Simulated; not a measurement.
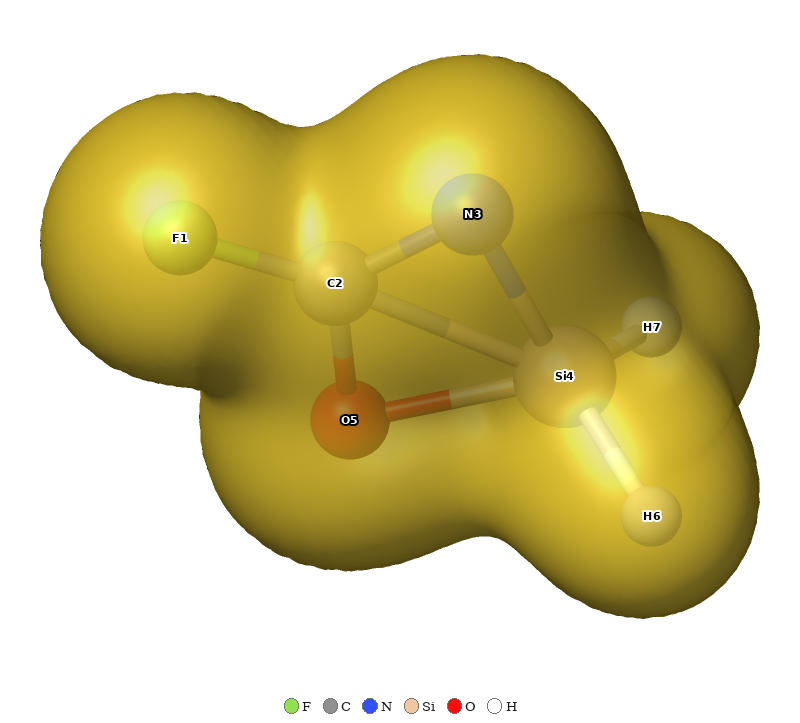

CH2FNOSi. Isosurface of the electron density at 0.1 e/Å³ (yellow), seen at an oblique angle.

Geometry: PBE0-D4/def2-TZVP.

The calculation used RKS PBE0-D4/def2-TZVPP.

```yaml
atoms:
  - { symbol: F, position_ang: [0.4031, -1.8801, 1.4483] }
  - { symbol: C, position_ang: [0.1340, -0.9279, 0.6034] }
  - { symbol: N, position_ang: [-0.5788, -1.0031, -0.4497] }
  - { symbol: Si, position_ang: [-0.1505, 0.6941, -0.5704] }
  - { symbol: O, position_ang: [0.6835, 0.2692, 0.8956] }
  - { symbol: H, position_ang: [-1.2142, 1.6886, -0.3315] }
  - { symbol: H, position_ang: [0.7840, 1.0911, -1.6413] }
```

Question: What does this surface tell about the bonding?

Answer: At this value the surface is in one piece. It bridges the sampled C–N (1.27 Å), C–F (1.30 Å), C–O (1.35 Å) and Si–O (1.74 Å) contacts, where the density stays above the isovalue. On the grid the lowest density along these lines, outside the cores, is 2.8 e/Å³ (C–N, 1.27 Å), 2 e/Å³ (C–F, 1.30 Å), 2.1 e/Å³ (C–O, 1.35 Å) and 0.81 e/Å³ (Si–O, 1.74 Å).

Cost: a run of the PBE0-D4/def2-TZVPP single point behind this (7 atoms in its input) took 2.5 s (wall time) on 2 threads of Arm Neoverse V2. Command: `dft run in.yaml --threads 2 --pin off --events-out ev --progress --plain --max-ram 4352MiB`. The host was shared, so the time is rough. The program was a development build.
